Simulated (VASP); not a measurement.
Potential calculation, with input and output: Mg₂Si

The run: potential calculation of Mg₂Si (Fm-3m, 3 atoms in the cell). Method and program: Kohn-Sham DFT of a periodic cell, PBE, VASP PAW PBE potentials, recommended, no spin polarisation (VASP 6.6.1).

The structure was built on a prototype by a generator; it need not be a known phase.

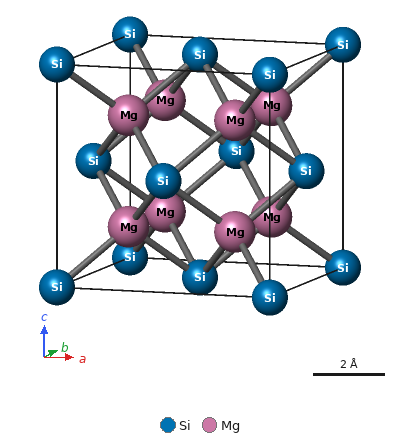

**Figure 1.** The input geometry (ball-and-stick view of the cell 4 times as large as that of the calculation, set on its symmetry axes, seen slightly off an axis). Near neighbours in the crystal (not all of them lie inside the picture): Si has 8 Mg at 2.75 Å; Mg has 4 Si at 2.75 Å.

INCAR:
```
SYSTEM = Mg2Si
PREC     = Accurate       ! precision mode
ENCUT    = 230            ! plane-wave cutoff, eV
EDIFF    = 1E-7           ! SCF threshold, eV
ISMEAR   = 0              ! smearing method
SIGMA    = 0.02           ! smearing width, eV
LREAL    = .FALSE.        ! projectors in reciprocal space
LASPH    = .TRUE.         ! aspherical terms in the spheres
NELM     = 100            ! most SCF steps
ALGO     = Normal         ! electronic algorithm
ISIF     = 2              ! what is computed and relaxed
LWAVE    = .FALSE.        ! write WAVECAR
LCHARG   = .TRUE.         ! write CHGCAR
GGA      = PE             ! functional
LVHAR    = .TRUE.
```

KPOINTS:
```
Automatic mesh
0
G
  8 8 8
  0 0 0
```

POSCAR:
```
Mg2Si                                   
1.0
   -0.0000000000      3.1790637517      3.1790637517
    3.1790637517      0.0000000000      3.1790637517
    3.1790637517      3.1790637517     -0.0000000000
  Si              Mg            
     1     2
Direct
     0.0000000000000000    0.0000000000000000    0.0000000000000000
     0.2500000000000000    0.2500000000000000    0.2500000000000000
     0.7500000000000000    0.7500000000000000    0.7500000000000000
```

Launch command:
```bash
cat potpaw_PBE.64/Si/POTCAR potpaw_PBE.64/Mg/POTCAR > POTCAR
mpirun -np 1 vasp_std > vasp.out
```

OSZICAR:
```
N       E                     dE             d eps       ncg     rms          rms(c)
DAV:   1    -0.248594134354E+00   -0.24859E+00   -0.17369E+03   464   0.380E+02
DAV:   2    -0.931622086207E+01   -0.90676E+01   -0.87452E+01   688   0.457E+01
DAV:   3    -0.945717392166E+01   -0.14095E+00   -0.14095E+00   568   0.720E+00
DAV:   4    -0.945759956212E+01   -0.42564E-03   -0.42564E-03   744   0.431E-01
DAV:   5    -0.945759982772E+01   -0.26560E-06   -0.26560E-06   584   0.980E-03    0.392E+00
DAV:   6    -0.897157944976E+01    0.48602E+00   -0.12312E+00   496   0.459E+00    0.228E+00
DAV:   7    -0.890446620991E+01    0.67113E-01   -0.39460E-01   576   0.279E+00    0.102E+00
DAV:   8    -0.890423016513E+01    0.23604E-03   -0.10658E-02   512   0.727E-01    0.266E-01
DAV:   9    -0.890423017663E+01   -0.11497E-07   -0.10181E-04   664   0.749E-02    0.203E-01
DAV:  10    -0.890432384190E+01   -0.93665E-04   -0.27858E-04   512   0.894E-02    0.796E-02
DAV:  11    -0.890431390023E+01    0.99417E-05   -0.18724E-05   536   0.209E-02    0.371E-02
DAV:  12    -0.890431209034E+01    0.18099E-05   -0.17339E-05   504   0.197E-02    0.890E-03
DAV:  13    -0.890431220746E+01   -0.11712E-06   -0.62059E-07   584   0.453E-03    0.392E-03
DAV:  14    -0.890431226483E+01   -0.57374E-07   -0.49903E-08   336   0.125E-03
   1 F= -.89043123E+01 E0= -.89043123E+01  d E =-.619657E-15
```

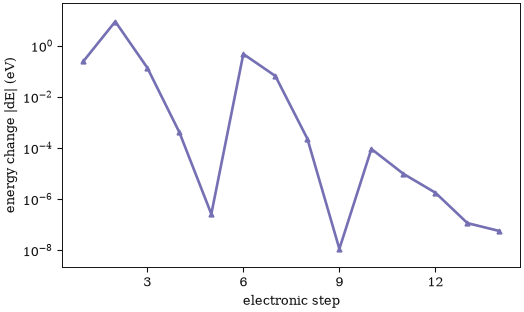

**Figure 2.** Convergence of the self-consistent field: energy change |dE| against the electronic step. It takes 14 electronic steps. The density is held fixed in the first few steps, and dE rises again when its update begins.

Parts of OUTCAR:
```
SYSTEM = Mg2Si
   PREC = Accurate
   ENCUT = 230
   EDIFF = 1E-7
   ISMEAR = 0
   LREAL = .FALSE.
   LASPH = .TRUE.
   NELM = 100
   ISIF = 2
   GGA = PE

 ion  position               nearest neighbor table
   1  0.000  0.000  0.000-   2 2.75   3 2.75   3 2.75   3 2.75   3 2.75   2 2.75   2 2.75   2 2.75

   2  0.250  0.250  0.250-   1 2.75   1 2.75   1 2.75   1 2.75   3 3.18   3 3.18   3 3.18   3 3.18
                             3 3.18   3 3.18
   3  0.750  0.750  0.750-   1 2.75   1 2.75   1 2.75   1 2.75   2 3.18   2 3.18   2 3.18   2 3.18
                             2 3.18   2 3.18

  LATTYP: Found a face centered cubic cell.
 ALAT       =     6.3581275034

  Lattice vectors:

 A1 = (   0.0000000000,   3.1790637517,   3.1790637517)
 A2 = (   3.1790637517,   0.0000000000,   3.1790637517)
 A3 = (   3.1790637517,   3.1790637517,   0.0000000000)

Analysis of symmetry for initial positions (statically):
=====================================================================
 Subroutine PRICEL returns:
 Original cell was already a primitive cell.

 Routine SETGRP: Setting up the symmetry group for a
 face centered cubic supercell.

 Subroutine GETGRP returns: Found 48 space group operations
 (whereof 48 operations were pure point group operations)
 out of a pool of 48 trial point group operations.

The static configuration has the point symmetry O_h .

Analysis of symmetry for dynamics (positions and initial velocities):
=====================================================================
 Subroutine PRICEL returns:
 Original cell was already a primitive cell.

 Routine SETGRP: Setting up the symmetry group for a
 face centered cubic supercell.

 Subroutine GETGRP returns: Found 48 space group operations
 (whereof 48 operations were pure point group operations)
 out of a pool of 48 trial point group operations.

The dynamic configuration has the point symmetry O_h .

 Subroutine INISYM returns: Found 48 space group operations
 (whereof 48 operations are pure point group operations),
 and found     1 'primitive' translations

----------------------------------------------------------------------------------------

                                     Primitive cell

  volume of cell :      64.2581

  direct lattice vectors                    reciprocal lattice vectors
     0.000000000  3.179063752  3.179063752    -0.157279010  0.157279010  0.157279010
     3.179063752  0.000000000  3.179063752     0.157279010 -0.157279010  0.157279010
     3.179063752  3.179063752  0.000000000     0.157279010  0.157279010 -0.157279010

  length of vectors
     4.495875073  4.495875073  4.495875073     0.272415237  0.272415237  0.272415237

  position of ions in fractional coordinates (direct lattice)
     0.000000000  0.000000000  0.000000000
     0.250000000  0.250000000  0.250000000
     0.750000000  0.750000000  0.750000000

  ion indices of the primitive-cell ions
   primitive index   ion index
                 1           1
                 2           2
                 3           3

----------------------------------------------------------------------------------------

 KPOINTS: Automatic mesh

Automatic generation of k-mesh.
 Grid dimensions read from file:
 generate k-points for:    8    8    8

 Generating k-lattice:

  Cartesian coordinates                     Fractional coordinates (reciprocal lattice)
    -0.019659876  0.019659876  0.019659876     0.125000000  0.000000000  0.000000000
     0.019659876 -0.019659876  0.019659876     0.000000000  0.125000000  0.000000000
     0.019659876  0.019659876 -0.019659876     0.000000000  0.000000000  0.125000000

  Length of vectors
     0.034051905  0.034051905  0.034051905

  Shift w.r.t. Gamma in fractional coordinates (k-lattice)
     0.000000000  0.000000000  0.000000000

 Subroutine IBZKPT returns following result:
 ===========================================

 Found     29 irreducible k-points:

 Following reciprocal coordinates:
            Coordinates               Weight
  0.000000  0.000000  0.000000      1.000000
  0.125000  0.000000  0.000000      8.000000
  0.250000  0.000000  0.000000      8.000000
  0.375000  0.000000  0.000000      8.000000
  0.500000  0.000000  0.000000      4.000000
  0.125000  0.125000  0.000000      6.000000
  0.250000  0.125000  0.000000     24.000000
  0.375000  0.125000  0.000000     24.000000
  0.500000  0.125000  0.000000     24.000000
 -0.375000  0.125000  0.000000     24.000000
 -0.250000  0.125000  0.000000     24.000000
 -0.125000  0.125000  0.000000     12.000000
  0.250000  0.250000  0.000000      6.000000
  0.375000  0.250000  0.000000     24.000000
  0.500000  0.250000  0.000000     24.000000
 -0.375000  0.250000  0.000000     24.000000
 -0.250000  0.250000  0.000000     12.000000
  0.375000  0.375000  0.000000      6.000000
  0.500000  0.375000  0.000000     24.000000
 -0.375000  0.375000  0.000000     12.000000
  0.500000  0.500000  0.000000      3.000000
  0.375000  0.250000  0.125000     24.000000
  0.500000  0.250000  0.125000     48.000000
 -0.375000  0.250000  0.125000     24.000000
 [... further k-points ...]
   k-points           NKPTS =     29   k-points in BZ     NKDIM =     29   number of bands    NBANDS=      8
   number of dos      NEDOS =    301   number of ions     NIONS =      3
   total plane-waves  NPLWV =  13824
   dimension x,y,z NGX =    24 NGY =   24 NGZ =   24
   dimension x,y,z NGXF=    48 NGYF=   48 NGZF=   48
   ions per type =               1   2
   NGX,Y,Z   is equivalent  to a cutoff of   8.87,  8.87,  8.87 a.u.
   NGXF,Y,Z  is equivalent  to a cutoff of  17.75, 17.75, 17.75 a.u.
 SYSTEM =  Mg2Si
   PREC   = accura    normal or accurate (medium, high low for compatibility)
   ISTART =      0    job   : 0-new  1-cont  2-samecut
   ICHARG =      2    charge: 1-file 2-atom 10-const
   ISPIN  =      1    spin polarized calculation?
   LNONCOLLINEAR =      F non collinear calculations
   LSORBIT =      F    spin-orbit coupling
   LASPH  =      T    aspherical Exc in radial PAW
   ENCUT  =  230.0 eV  16.90 Ry    4.11 a.u.   5.56  5.56  5.56*2*pi/ulx,y,z
   NELM   =    100;   NELMIN=  2; NELMDL= -5     # of ELM steps
   EDIFF  = 0.1E-06   stopping-criterion for ELM
   LREAL  =      F    real-space projection
   EDIFFG = 0.1E-05   stopping-criterion for IOM
   NSW    =      0    number of steps for IOM
   IBRION =     -1    ionic relax: 0-MD 1-quasi-New 2-CG
   NFREE  =      0    steps in history (QN), initial steepest desc. (CG)
   ISIF   =      2    stress and relaxation
   ISYM   =      2    0-nonsym 1-usesym 2-fastsym
   POTIM  = 0.5000    time-step for ionic-motion
   TEBEG  =    0.0;   TEEND  =   0.0 temperature during run
   PSTRESS=    0.0 pullay stress
   NELECT =       8.0000    total number of electrons
   NUPDOWN=      -1.0000    fix difference up-down
   EMIN   =  10.00;   EMAX   =-10.00  energy-range for DOS
   EFERMI =   0.00;   METHOD = LEGACY
   ISMEAR =     0;   SIGMA  =   0.02  broadening in eV -4-tet -1-fermi 0-gaus
   EFERMI_NEDOS =   21; number of points for ismear=-14 and -15
   IALGO  =     38    algorithm
   IMIX   =      4    mixing-type and parameters
     AMIX     =   0.40;   BMIX     =  1.00
     AMIX_MAG =   1.60;   BMIX_MAG =  1.00
  volume/ion in A,a.u.               =      21.42       144.54
  Fermi-wavevector in a.u.,A,eV,Ry     =   0.817452  1.544760  9.091791  0.668228
  Thomas-Fermi vector in A             =   1.927902
   LORBIT       =      0    0 simple, 1 ext, 2 COOP (PROOUT), +10 PAW based schemes
   GGA     = PE    functional components
   LHFCALC =     F    Hartree Fock is set to
   AEXX    =    0.0000 exact exchange contribution
   IVDW    =     0    specifies the selected vdW correction
   LEPSILON=     F    determine dielectric tensor
   LRPA    =     F    only Hartree local field effects (RPA)
 non-spin polarized calculation
 Gauss-broadening in eV      SIGMA  =   0.02
  energy-cutoff  :      230.00
  volume of cell :       64.26
 maximum number of plane-waves:       531
 NGX is ok and might be reduce to    24
   NGX = 11   NGY = 11   NGZ = 11

 number of electron       8.0000001 magnetization

 Free energy of the ion-electron system (eV)
  ---------------------------------------------------
  ext. energy  EPLUGINS =         0.00000000
  ---------------------------------------------------
  free energy    TOTEN  =        -8.90431226 eV

  energy without entropy =       -8.90431226  energy(sigma->0) =       -8.90431226

 E-fermi :   3.6788     XC(G=0):  -8.7766     alpha+bet : -9.0543

 val. band max:        3.5780366401   @ k =   0.0000   0.0000   0.0000
 cond. band min:       3.7926292884   @ k =   0.5000   0.5000   0.0000
 fundamental gap:      0.2145926484
 Fermi energy:         3.6788219309

 k-point     1 :       0.0000    0.0000    0.0000
  band No.  band energies     occupation
      1      -5.5195      2.00000
      2       3.5780      2.00000
      3       3.5780      2.00000
      4       3.5780      2.00000
      5       5.4331      0.00000
      6       6.1507      0.00000
      7       6.1507      0.00000
      8       6.1507      0.00000

 k-point     2 :       0.1250    0.0000    0.0000
  band No.  band energies     occupation
      1      -5.3798      2.00000
      2       2.4305      2.00000
      3       3.4240      2.00000
      4       3.4240      2.00000
      5       5.6131      0.00000
      6       6.4236      0.00000
      7       6.4236      0.00000
      8       6.8619      0.00000

 k-point     3 :       0.2500    0.0000    0.0000
  band No.  band energies     occupation
      1      -4.9819      2.00000
      2       0.7961      2.00000
      3       3.1487      2.00000
      4       3.1487      2.00000
      5       5.2313      0.00000
      6       6.6027      0.00000
      7       6.6027      0.00000
      8       8.3984      0.00000

 k-point     4 :       0.3750    0.0000    0.0000
  band No.  band energies     occupation
      1      -4.4302      2.00000
      2      -0.5606      2.00000
      3       2.9480      2.00000
      4       2.9480      2.00000
      5       4.9343      0.00000
      6       6.2965      0.00000
      7       6.2965      0.00000
      8       8.7258      0.00000

 k-point     5 :       0.5000    0.0000    0.0000
  band No.  band energies     occupation
      1      -4.1000      2.00000
      2      -1.1663      2.00000
      3       2.8789      2.00000
      4       2.8789      2.00000
      5       4.8326      0.00000
      6       6.1420      0.00000
      7       6.1420      0.00000
      8       8.5831      0.00000

 [... the levels of 18 k-points are left out ...]

 k-point    24 :      -0.3750    0.2500    0.1250
  band No.  band energies     occupation
      1      -3.8403      2.00000
      2      -0.7821      2.00000
      3       1.0971      2.00000
      4       2.1149      2.00000
      5       5.7396      0.00000
      6       5.9776      0.00000
      7       8.0877      0.00000
      8       8.6388      0.00000

 [... further k-points ...]

------------------------ aborting loop because EDIFF is reached ----------------------------------------

  FORCE on cell =-STRESS in cart. coord.  units (eV):
  Direction    XX          YY          ZZ          XY          YZ          ZX
  --------------------------------------------------------------------------------------
  -------------------------------------------------------------------------------------
  Total        0.0006020      0.0006020      0.0006020      0.0000000      0.0000000     -0.0000000
  in kB        0.0150093      0.0150093      0.0150093      0.0000000      0.0000000     -0.0000000
  external PRESSURE =       0.0150093 kB  Pullay stress =       0.0000000 kB

 VOLUME and BASIS-vectors are now :
 -----------------------------------------------------------------------------
  energy-cutoff  :      230.00
  volume of cell :       64.26
      direct lattice vectors                 reciprocal lattice vectors
     0.000000000  3.179063752  3.179063752    -0.157279010  0.157279010  0.157279010
     3.179063752  0.000000000  3.179063752     0.157279010 -0.157279010  0.157279010
     3.179063752  3.179063752  0.000000000     0.157279010  0.157279010 -0.157279010

 POSITION                                       TOTAL-FORCE (eV/Angst)
 -----------------------------------------------------------------------------------
      0.00000      0.00000      0.00000         0.000000     -0.000000     -0.000000
      1.58953      1.58953      1.58953        -0.000000      0.000000      0.000000
      4.76860      4.76860      4.76860         0.000000     -0.000000     -0.000000
 -----------------------------------------------------------------------------------
    total drift:                               -0.000000     -0.000000     -0.000000

  FREE ENERGIE OF THE ION-ELECTRON SYSTEM (eV)
  ---------------------------------------------------
  free  energy   TOTEN  =        -8.9043122648 eV

  energy  without entropy=       -8.9043122648  energy(sigma->0) =       -8.90431226
```

CONTCAR:
```
Mg2Si
   1.00000000000000
     0.0000000000000000    3.1790637517000002    3.1790637517000002
     3.1790637517000002    0.0000000000000000    3.1790637517000002
     3.1790637517000002    3.1790637517000002    0.0000000000000000
  Si              Mg
     1     2
Direct
     0.0000000000000000    0.0000000000000000    0.0000000000000000
     0.2500000000000000    0.2500000000000000    0.2500000000000000
     0.7500000000000000    0.7500000000000000    0.7500000000000000

  0.00000000E+00  0.00000000E+00  0.00000000E+00
  0.00000000E+00  0.00000000E+00  0.00000000E+00
  0.00000000E+00  0.00000000E+00  0.00000000E+00
```

Summary:

```csv
quantity,value
outcome,converged
space group (tolerance 0.01 Å),Fm-3m (225)
electrons treated,8
free energy,−8.9043 eV
Fermi energy of the self-consistent step,3.679 eV
gap on the k-point mesh,0.21 eV
pressure,0.00 GPa
largest force (length of the vector),under 0.001 eV/Å
hardware,"1 thread of Intel Xeon (Granite Rapids), 64 GiB of memory available, shared host"
wall time,3.9 s
peak memory,0.13 GiB
```
